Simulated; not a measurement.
## 2H-NbSTe bilayer, 2H (AA'): dipole of the cell against applied field, fitted and tested on a withheld row

System: 2H-NbSTe bilayer, 2H (AA'), 2 Te, 2 Nb and 2 S in the cell. Cell as run: a = 3.447, b = 3.447, c = 27.749 Å, angles 90.0, 90.0, 120.0°, 6 atoms. From the study “2H-NbSTe bilayer (2H stacking) in a perpendicular field”.

Method: plane-wave DFT, LDA, built-in PAW; response to a field along the normal, atoms held. The program's warnings: xc potential rough in thin density. There is no gap over 0.03 eV, with or without the field. The first relaxation ran with spin and lost its moment, and the later runs have none; other magnetic states were not tried. Spin-orbit coupling is left out, which matters for the bands of elements this heavy.

The table, with one value held back:

```csv
applied field (V/Å),dipole of the cell (e·Å)
-0.2,-0.1660
-0.1,-0.0974
0,?
0.1,0.0398
0.2,0.1085
0.35,0.2116
```

What dipole of the cell should the row at applied field = 0 V/Å hold? Fit a suitable law to the other rows.

**Law.** In a weak field the induced dipole is proportional to the field, so the points should lie on a straight line whose intercept is the permanent dipole. In symbols, p = c0 + c1 F, with dipole of the cell in e·Å.

**Fit.** Least squares on 5 rows: the means are 0.07 for F and 0.0193 for the value; the sums about the means are Sxx = 0.198 and Sxy = 0.135925. So c1 = Sxy/Sxx = 0.68649 and c0 = 0.0193 − c1 × 0.07 = -0.028754.

```csv
applied field (V/Å),computed,fit,computed − fit
-0.2,-0.1660,-0.16605,0.00005
-0.1,-0.0974,-0.09740,0.00000
0.1,0.0398,0.03989,-0.00009
0.2,0.1085,0.10854,-0.00004
0.35,0.2116,0.21152,0.00008
```

The slope, 0.686 e Å²/V, is the response of the cell; times 14.40 eV Å it is a polarisability volume α of 9.89 Å³. Over the cell's area of 10.29 Å², 4πα/A = 12.1 Å, which in a slab model is d (1 − 1/ε).

**Prediction.** At applied field = 0 V/Å the law predicts -0.02875 e·Å. The computed value is -0.0288 e·Å, within one unit of its last digit of the prediction. The row lies between fitted rows, so this is an interpolation. The miss is of the size of the rounding of the printed values.

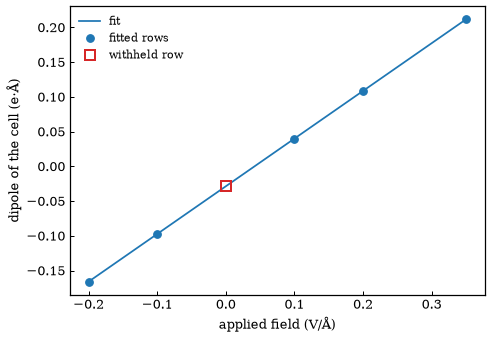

The rows, the fitted law and the withheld row.

Measured cost of this study's runs, whether or not they are used above (LDA, NbTeS, 6 atoms, k-mesh 18×18×1, cutoff 420 eV), all on 4 threads of Intel Xeon Platinum 8488C (Sapphire Rapids), shared host:

| run | runs | wall time |
| --- | --- | --- |
| SCF, bands and DOS | 2 | 27 to 28 s each |
| SCF and bands | 4 | 16 to 17 s each |

[Logs are printed without paths, hosts, clocks, repeated set-up lines and the standing remarks that a program may print on its own settings, such as how far it seeks lower states.]

[Hosts, paths, dates, database ids (printed as entryN), source tags and the programs' standing remarks are cut or masked in the printed files.]

[Maps of the electrostatic potential energy from the program leave out the sawtooth potential of an applied field or a dipole correction, so their vacuum need not be flat; planar profiles and work functions include it.]
